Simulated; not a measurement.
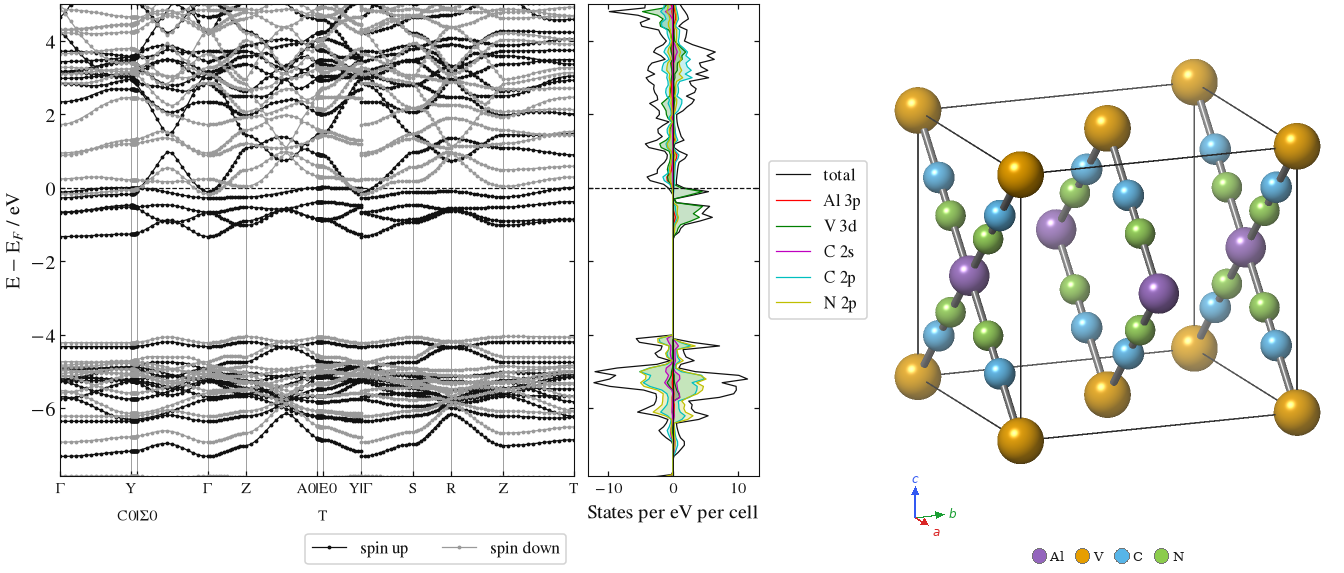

Band structure and density of states, beside the structure. Energies are counted from the Fermi level. The partial curves are projected on Löwdin-orthogonalised atomic shells. Spin-down states are drawn negative.

System: AlVC4N4, space group Cmmm, 10 atoms in the cell.

```yaml
crystal:
  lattice:
    - [3.62185, -3.95000, 0.00000]
    - [3.62185, 3.95000, 0.00000]
    - [0.00000, 0.00000, 7.29037]
  atoms:
    - { symbol: Al, position: [0.50000, 0.50000, 0.50000] }
    - { symbol: V, position: [0.00000, 0.00000, 0.00000] }
    - { symbol: C, position: [0.79677, 0.79677, 0.79718] }
    - { symbol: C, position: [0.20323, 0.20323, 0.20282] }
    - { symbol: C, position: [0.79677, 0.79677, 0.20282] }
    - { symbol: C, position: [0.20323, 0.20323, 0.79718] }
    - { symbol: N, position: [0.68284, 0.68284, 0.68147] }
    - { symbol: N, position: [0.31716, 0.31716, 0.31853] }
    - { symbol: N, position: [0.68284, 0.68284, 0.31853] }
    - { symbol: N, position: [0.31716, 0.31716, 0.68147] }
```

Method: DFT PBE, scalar-relativistic, plane waves, PAW, spin-polarised, 8×8×6 k mesh, Gaussian smearing of 0.1 eV.

Q: Is there a gap at the Fermi level?

A: A metal: bands cross the Fermi level along this path.

Q: Is the cell magnetic? Give the net moment.

A: The two spin channels differ: the cell has a net moment of 3.8 μB, with spin up in the majority.

Q: What is the density of states at the Fermi level?

A: The density of states at the Fermi level isn't well fixed here: it changes fast, and within 0.3 eV it runs from 0.17 to 5.8 per eV and cell.

Q: Which levels at R lie nearest to the Fermi level?

A: At R the nearest levels lie 0.09 eV below and 0.74 eV above the Fermi level.

Q: Where is the centre of the V 3d band?

A: Over the range shown, the centre of the V 3d weight lies 1.1 eV above the Fermi level, and about 40 % of the shell is filled. The centres of the two spins are 2.3 eV apart (the exchange splitting).

The structure is an invented one, so it need not be a known or stable phase.

Run time: the run behind this (10 atoms in its input, 3 SCF iterations) took 14 min (wall time) on one thread of Arm Neoverse N1, with a peak memory of 1.5 GiB. Launch command: `dft run input.yaml --threads 1 --pin off --max-ram 2560MiB --backend cpu --events-out ev --progress --plain --runs-dir out`. The host was shared with other jobs. The program was a development build.
